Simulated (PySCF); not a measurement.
Input file:

```
{"job": {"kind": "uv", "xc": "CAM-B3LYP", "basis": "def2-SVPD", "nstates": 8, "ntriplets": 3}, "charge": -1, "multiplicity": 1}
C      1.882937    -0.621506     0.365039
C      1.041109    -0.291932    -0.600963
C     -0.204772     0.470911    -0.440072
Se    -0.186880     2.082338    -1.548817
C     -1.507213    -0.262697    -0.308704
C     -0.950806     0.505908     0.852529
H      2.797933    -1.159071     0.165522
H      1.707487    -0.355544     1.395441
H      1.272242    -0.541714    -1.630265
H     -2.369951     0.141423    -0.817752
H     -1.480805    -1.346110    -0.269540
H     -0.564078    -0.050874     1.696874
H     -1.441591     1.429354     1.122980
```

Run with:

```sh
OMP_NUM_THREADS=1 python probes_run.py task.json out
```

Geometry: GFN2-xTB.

Level of theory: CAM-B3LYP/def2-SVPD, SCF density, gas phase (PySCF).

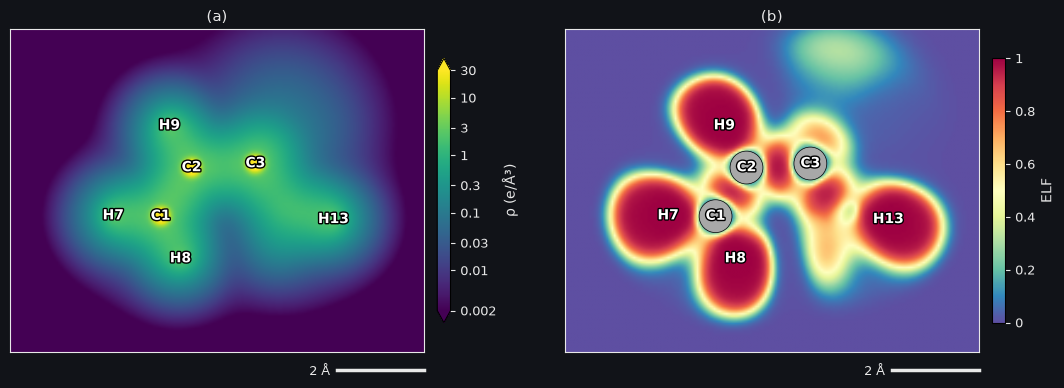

C5H7Se (charge −1). (a) total electron density; (b) electron localisation function on the plane of atoms H7, C1 and H8. Grey discs cover the atomic cores in the ELF map.

Read the bonding off the picture.

- The plane passes through C and H nuclei.
- C–C (1.32 Å): the density is about 2.3 e/Å³ at the midpoint; the ELF peaks at about 0.95 between the atoms (a multiple bond).
- C–H (1.08 Å): ρ is about 2 e/Å³ halfway; the ELF climbs to about 1 towards the hydrogen, as it does in any bond to H (a covalent bond by its length).
- C–C (1.47 Å): the density is about 1.8 e/Å³ at the midpoint; the ELF peaks at about 0.95 between the atoms (a shared electron pair).

Run time: the TDDFT CAM-B3LYP/def2-SVPD run behind this (13 atoms in its input) took 40 s (wall time) on one thread of Arm Neoverse V1, with a peak memory of 0.88 GiB. The host was shared with other jobs.
